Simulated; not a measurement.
# Cl4Ge···OH (doublet): what the fields show

The calculation's input:

```
crystal:
  periodic: [false, false, false]
  atoms:
    - { symbol: Ge, position_ang: [0.024699, 0.037909, -0.096615] }
    - { symbol: Cl, position_ang: [0.123382, 0.192624, 2.080723] }
    - { symbol: Cl, position_ang: [1.99602, -0.015922, -0.87453] }
    - { symbol: Cl, position_ang: [-1.011833, 1.721329, -0.862507] }
    - { symbol: Cl, position_ang: [-1.005246, -1.740987, -0.628739] }
    - { symbol: O, position_ang: [-0.061765, -0.095543, 4.859112] }
    - { symbol: H, position_ang: [-0.577356, -0.90051, 4.831756] }
magnetization:
  spin_polarized: true
  initial_magnetization: 1
basis:
  gaussian: { orbitals: def2-SVP }
hamiltonian:
  xc: hf
relax:
  f_tol: 0.03
  max_steps: 50
output:
  orbitals: {}
```

Launched as:

```sh
dft run input.yaml --threads 4 --pin off --max-ram 5120MiB --backend cpu --events-out ev --progress --plain --runs-dir out
```

The fields are those of the run's last geometry, not of the input's.

The calculation used UHF/def2-SVP.

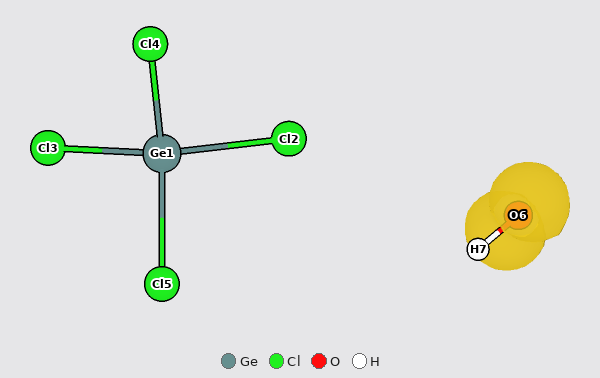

Figure 1. Isosurfaces of the spin density (α minus β) at +0.15 (yellow) and −0.15 e/Å³ (cyan), seen at a tilt.

**Where is the unpaired spin?**

The unpaired spin (1 electron) lies mostly on O6 (about 1.0), in electrons by Hirshfeld's partition. Only one sign reaches the isovalue.

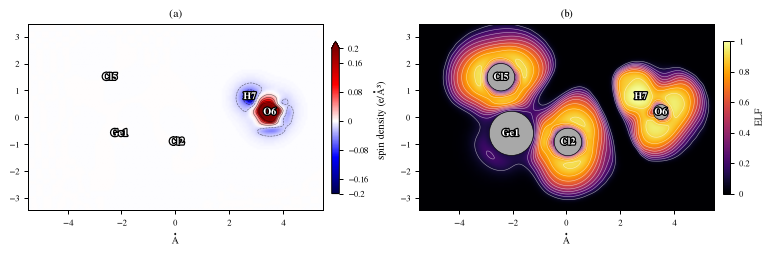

Figure 2. (a) spin density; (b) ELF on the plane of atoms Cl2, Ge1 and Cl5. Grey discs cover the atomic cores in the ELF map.

**Interpret the plot.**

Atoms in the plane: Ge, Cl, O and H. Cl2···H7 (3.18 Å): the ELF dips to about 0 between them; a weak contact between the two molecules. Ge–Cl (2.13 Å): the ELF peaks at about 0.85 in the valence shell of Cl, 0.9 Å from its nucleus, and is about 0.70 at the midpoint. O–H (0.96 Å): the ELF climbs to about 1 towards the hydrogen, as it does in any bond to H: a covalent bond by its length. The ELF also peaks beside Cl2, O6 and Cl5, away from the bonds: non-bonding electrons, paired or unpaired.

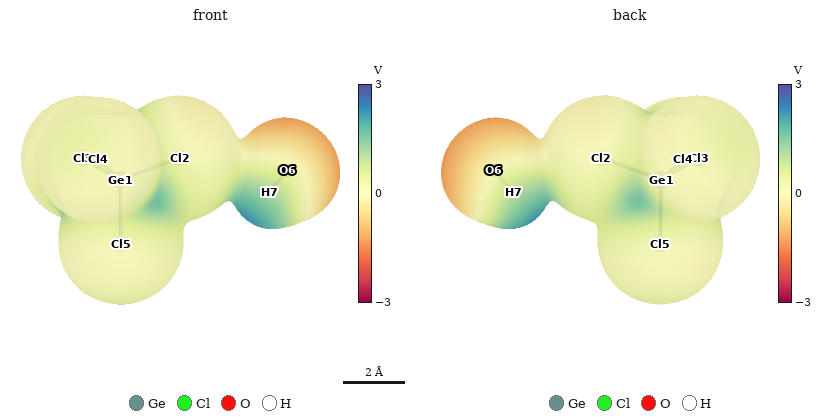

Figure 3. The electrostatic potential painted on the density surface at 0.001 e/bohr³, seen from the front and from behind; red is negative and blue positive.

**Which sites attract a positive test charge, and which a negative one?**

A positive charge is drawn to the negative regions and a negative charge to the positive ones. The most negative region (about −1.3 V) lies over O6, the most positive (about +2.2 V) over H7. O6 is a likely acceptor of a hydrogen bond.

The run behind this (7 atoms in its input) took 2 min on 4 threads of Arm Neoverse V1, with a peak memory of 0.86 GiB. The host was shared with other jobs. The program was a development build.
